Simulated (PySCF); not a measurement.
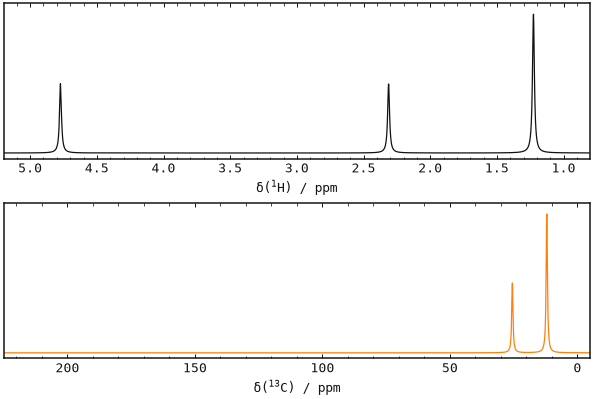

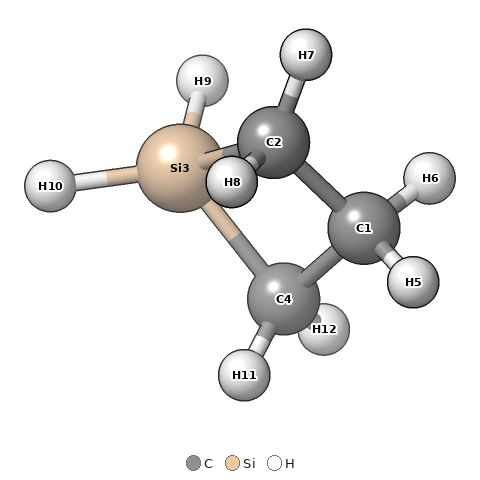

Spectrum and numbered structure of C₃H₈Si, SMILES C1C[SiH2]C1. GIAO shifts, PBE0/pcSseg-1 (IEF-PCM acetonitrile) in PySCF 2.14.0, at a PBE0-D3(BJ)/def2-SVP geometry (no frequency check), against TMS for ¹H and TMS for ¹³C computed at the same level. fully decoupled, line heights follow the number of nuclei, widths are arbitrary (no quadrupolar broadening); values of one conformer, averaged over nuclei that symmetry, rotation about single bonds or ring flips exchange, these motions taken as fast; other conformers aren't averaged in.

> Assign the ¹H signals to the numbered atoms.

```tsv
δ (ppm)	nuclei	atoms
4.77	2	H9, H10
2.31	2	H5, H6
1.23	4	H7, H8, H11, H12
```

> Which atoms give which ¹³C line?

```
δ (ppm)  nuclei   atoms
   25.5       1      C1
   12.0       2  C2, C4
```

Run time: the PBE0/pcSseg-1 NMR shielding run behind this (12 atoms in its input) took 5 s of wall time on one thread of AMD EPYC 9R14, with a peak memory of 0.6 GiB. The host was shared with other jobs.
